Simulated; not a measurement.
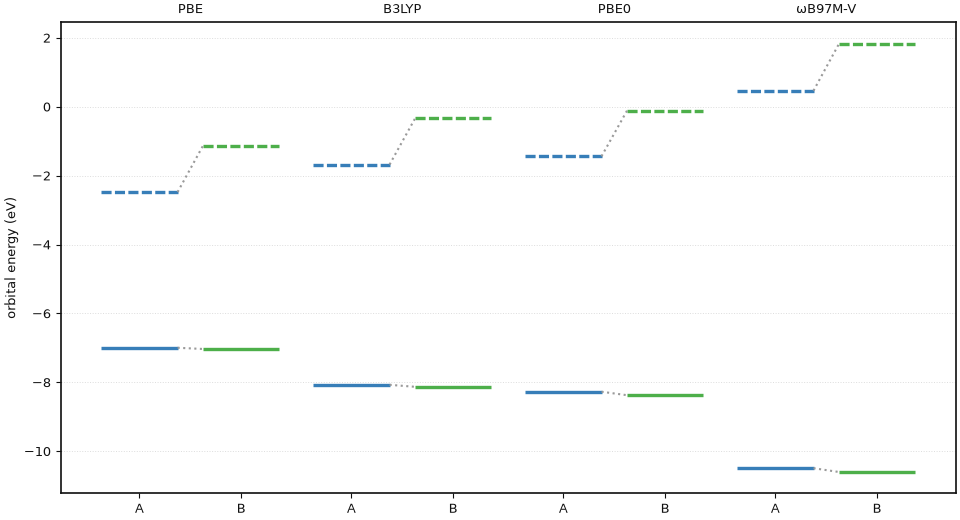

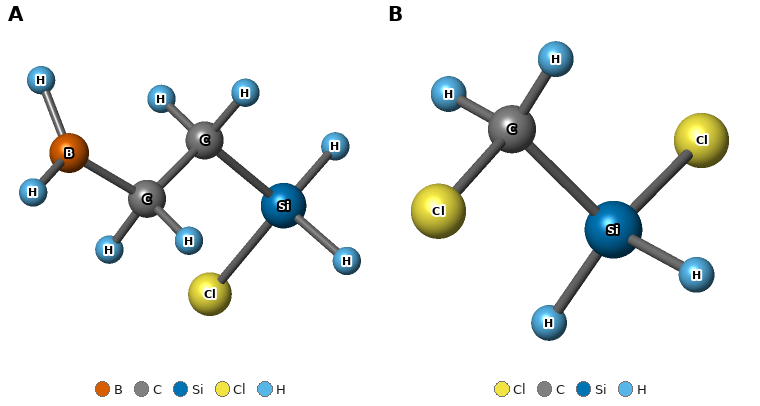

One change: A, C₂H₈BClSi (SMILES BCC[SiH2]Cl), becomes B, CH₄Cl₂Si (SMILES ClC[SiH2]Cl). CH₄B (bound through C) on C is replaced by Cl. HOMO (solid) and LUMO (dashed) computed in def2-TZVPP at PBE0-D4/def2-TZVP geometries, both minima by their frequencies, gas phase. Empty levels above zero depend strongly on the basis.

Question: What does the change do to HOMO and LUMO?

Answer: PBE: the HOMO falls by 0.04 eV, the LUMO rises by 1.35 eV, and the separation goes from 4.52 to 5.90 eV. B3LYP: the HOMO falls by 0.06 eV, the LUMO rises by 1.34 eV, and the separation goes from 6.39 to 7.79 eV. PBE0: the HOMO falls by 0.10 eV, the LUMO rises by 1.32 eV, and the separation goes from 6.83 to 8.26 eV. ωB97M-V: the HOMO falls by 0.11 eV, the LUMO rises by 1.36 eV, and the separation goes from 10.96 to 12.43 eV.

Question: Do the functionals agree on the effect?

Answer: They agree on the direction for both levels; the HOMO shift lies between −0.11 and −0.04 eV and the LUMO shift between 1.32 and 1.36 eV, while the separations themselves differ by up to 6.5 eV between functionals.

Known limits of this run: one conformer of each flexible molecule.
